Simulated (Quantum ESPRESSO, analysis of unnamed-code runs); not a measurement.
# Vibrations at V_B-H1 in BN (F-43m) from displaced atoms (Quantum ESPRESSO), part 2 of 2

Aim: the highest vibrational modes at V_B-H1 in BN (F-43m), charge −2, from forces under small displacements. Model: a cell of 64 host atoms with 1 B taken out and 1 H put in.

Quantum ESPRESSO 7.5; Quantum ESPRESSO plane-wave DFT, PBE, JTH 2.0 PBE potentials; relaxation and finite-displacement force constants of a defect supercell.

So far: The structure; Relaxation.

## (2) Relaxation (continued)

Level of this step: Quantum ESPRESSO plane-wave DFT, PBE, JTH 2.0 PBE potentials; relaxation of all atoms of a defect supercell at fixed charge in a uniform background (Quantum ESPRESSO).

The steps of the relaxation:

```csv
step,energy less that of the first step (eV)
0,0.0000
1,-1.7304
2,-1.9791
3,-2.0236
4,-2.0389
5,-2.0430
6,-2.0443
7,-2.0447
8,-2.0449
9,-2.0449
```

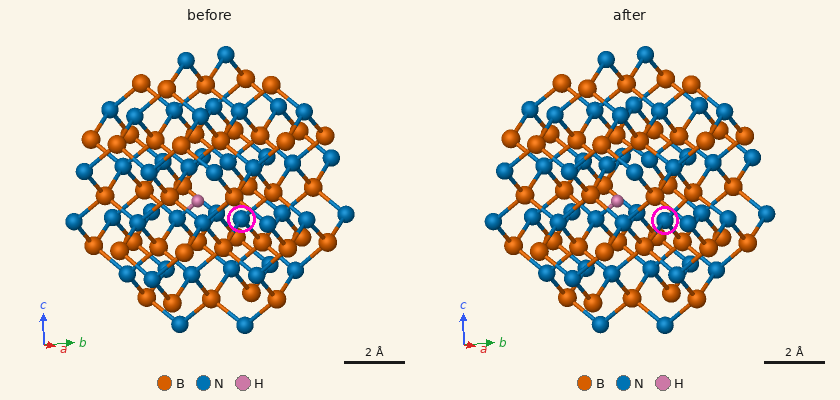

Before and after: the atoms that start within 5 Å of the centre. N53, which moves most, is ringed if it is among them.

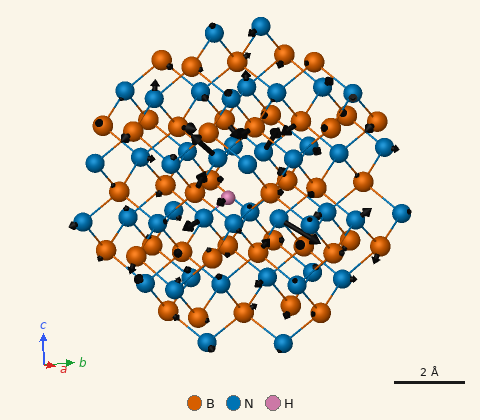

Displacements in the relaxation near the centre, exaggerated; the longest in the cell stands for 0.14 Å.

The atoms that moved most (Å):

```
atom      dx      dy      dz  length
 N53   0.083  -0.067  -0.094   0.142
 N31  -0.083   0.057  -0.064   0.119
 N46   0.041   0.068   0.081   0.113
  N8  -0.048  -0.029   0.042   0.070
 B44  -0.036   0.047  -0.035   0.068
 B42   0.060  -0.004  -0.029   0.067
 B57  -0.037  -0.032   0.040   0.063
 B58  -0.041  -0.023   0.033   0.057
```

From the first step to the last the energy fell by 2.045 eV, and the largest move was 0.14 Å (N53).

## (3) Displaced atoms

Forces at +u and −u give one row of force constants by a central difference; the threshold is tighter, since small differences of forces are read.

5 atoms, the light atom and those nearest to it (N8, N31, N46, N53 and H64) are moved by ±0.015 Å along x, y and z, one at a time: 30 runs. The first:

Input file pw.in:

```
&CONTROL
  calculation = 'scf'
  prefix = 'pwscf'
  outdir = './tmp'
  pseudo_dir = './pseudo'
  tprnfor = .true.
  disk_io = 'low'
/
&SYSTEM
  ibrav = 0
  nat = 64
  ntyp = 3
  ecutwfc = 40
  ecutrho = 240
  nbnd = 136
  occupations = 'smearing'
  smearing = 'fd'
  degauss = 0.00073499
  tot_charge = -2
  nosym = .true.
/
&ELECTRONS
  conv_thr = 1d-09
  electron_maxstep = 100
  mixing_beta = 0.5
  startingpot = 'file'
  startingwfc = 'file'
/
ATOMIC_SPECIES
B     10.8100 B.GGA_PBE-JTH.UPF
N     14.0070 N.GGA_PBE-JTH.UPF
H      1.0080 H.GGA_PBE-JTH.UPF
CELL_PARAMETERS angstrom
   7.2042900711    0.0000000000    0.0000000000
   0.0000000000    0.0000000000   -7.2042900711
   0.0000000000    7.2042900711    0.0000000000
ATOMIC_POSITIONS crystal
B     -0.0005563181    0.0003081598   -0.0000326549
B     -0.0013596219    0.2512125604    0.2509031213
[... 5 atom lines left out ...]
N      0.3699991187    0.3686451170    0.3682845765
[... 22 atom lines left out ...]
N      0.3634298217    0.6345948737    0.6342783185
[... 14 atom lines left out ...]
N      0.6337344459    0.3642886091    0.6342402009
[... 6 atom lines left out ...]
N      0.6337178113    0.6345609393    0.3639639320
[... 4 atom lines left out ...]
B      0.7452234562    0.4957086937    0.7457394790
[... 5 atom lines left out ...]
H      0.4526663635    0.4528819722    0.4524263967
K_POINTS gamma
```

The run is started by

```
$ OMP_NUM_THREADS=1 mpirun -n 4 pw.x -in pw.in > pw.out
```

What it wrote:

```text
[shortened: banners, details of potentials and solvers, and blank lines are left out]
[banner, memory and clock lines left out]
     file B.GGA_PBE-JTH.UPF: wavefunction(s)  2S 0S 2P 0P renormalized
     file N.GGA_PBE-JTH.UPF: wavefunction(s)  0S 0P renormalized
     file H.GGA_PBE-JTH.UPF: wavefunction(s)  1S 0S 0P renormalized
     gamma-point specific algorithms are used
     bravais-lattice index     =            0
     lattice parameter (alat)  =      13.6141  a.u.
     unit-cell volume          =    2523.3075 (a.u.)^3
     number of atoms/cell      =           64
     number of atomic types    =            3
     number of electrons       =       256.00
     number of Kohn-Sham states=          136
     kinetic-energy cutoff     =      40.0000  Ry
     charge density cutoff     =     240.0000  Ry
     scf convergence threshold =      1.0E-09
     mixing beta               =       0.5000
     number of iterations used =            8  plain     mixing
[...]
./tmp/pwscf.save/charge-density
     Checking if some PAW data can be deallocated...
     Self-consistent Calculation
     iteration #  1     ecut=    40.00 Ry     beta= 0.50
     total energy              =   -1262.55438477 Ry
     estimated scf accuracy    <       0.01545011 Ry
     iteration #  2     ecut=    40.00 Ry     beta= 0.50
[...]
total energy              =   -1262.55770553 Ry
     estimated scf accuracy    <          1.7E-09 Ry
     iteration #  9     ecut=    40.00 Ry     beta= 0.50
[...]
k = 0.0000 0.0000 0.0000 (  5414 PWs)   bands (ev):
    -9.2938  -7.4311  -7.3761  -7.3757  -7.2680  -7.2666  -7.0650  -5.8056
[...]
the Fermi energy is    14.8127 ev
!    total energy              =   -1262.55770553 Ry
[...]
estimated scf accuracy    <          3.3E-10 Ry
[...]
convergence has been achieved in   9 iterations
     Forces acting on atoms (cartesian axes, Ry/au):
     atom    1 type  1   force =    -0.00000792    0.00012269   -0.00000236
[...]
Total force =     0.029730     Total SCF correction =     0.000029
```

Force on H64 when it is itself moved (eV/Å):

| move | Fx | Fy | Fz |
| --- | --- | --- | --- |
| −x | 0.1841 | 0.1313 | -0.1286 |
| +x | -0.1995 | -0.1069 | 0.1096 |
| −y | 0.1134 | 0.2006 | -0.1285 |
| +y | -0.1248 | -0.1805 | 0.1096 |
| −z | -0.1248 | -0.1069 | 0.1834 |
| +z | 0.1134 | 0.1312 | -0.1982 |

## (4) The modes

The force constants among the moved atoms are symmetrised, corrected on the diagonal by the sum over all atoms, weighted by the masses and diagonalised.

Frequencies (cm⁻¹): 649, 650, 694, 749, 799, 801, 922, 922, 922, 950, 954, 954, 1199, 1203, 2868.

The highest, neighbours within 1.3 cm⁻¹ together:

| mode (cm⁻¹) | modes | mostly on | share |
| --- | --- | --- | --- |
| 2868 | 1 | H64 | 0.93 |
| 1203 | 1 | H64 | 0.82 |
| 1199 | 1 | H64 | 0.81 |
| 954 | 2 | 3 N atoms | 1.00 |
| 950 | 1 | 3 N atoms | 0.99 |
| 922 | 3 | 3 N atoms | 0.99 |
| 801 | 1 | N8 | 0.83 |
| 799 | 1 | N8 | 0.83 |

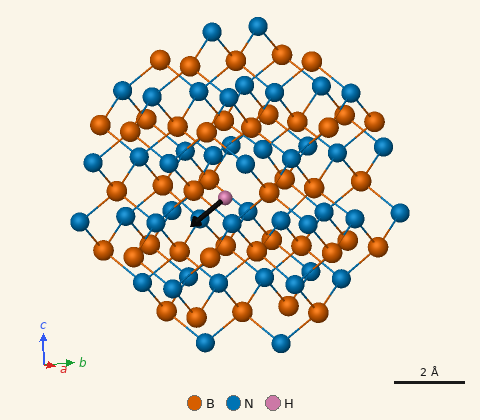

Displacements in the mode at 2868 cm⁻¹; arrows are exaggerated.

With one mass changed (modes that lie mostly on that atom and can be followed):

```csv
atom,new mass (u),mode (cm⁻¹),with the new mass (cm⁻¹),old over new
H64,2.014,2868,2098,1.367
H64,2.014,1203,982,1.225
H64,2.014,1199,982,1.222
```

## (5) What came out

| Property | Result |
| --- | --- |
| atoms displaced | 5 |
| highest modes | 2868, 1203, 1199, 954 (2 modes) cm⁻¹ |
| highest mode lies on | H64, share 0.93 |

In words: The highest mode lies at 2868 cm⁻¹, with a share of 0.93 on H64. In the relaxed cell the nearest neighbours of H64 are N8 at 1.05 Å, N53 at 1.95 Å and N46 at 1.96 Å. A mass of 2.01 u on H64 moves the 2868 cm⁻¹ mode to 2098 cm⁻¹, a ratio of 1.367 against 1.414 for the atom alone on a fixed wall. The host's spectrum isn't part of this session; modes inside it are discrete here only because the other atoms are held. Limits: harmonic modes at zero temperature, one cell at the zone centre, and PBE's own bond lengths, which move frequencies by a few per cent; hydrogen in a bridge or a short hydrogen bond is strongly anharmonic, and modes on the outer displaced atoms depend on the cut.

[Logs are printed without paths, hosts, clocks, repeated set-up lines and the standing remarks that a program may print on its own settings, such as how far it seeks lower states.]

[Hosts, paths, dates, database ids (printed as entryN), source tags and the programs' standing remarks are cut or masked in the printed files.]
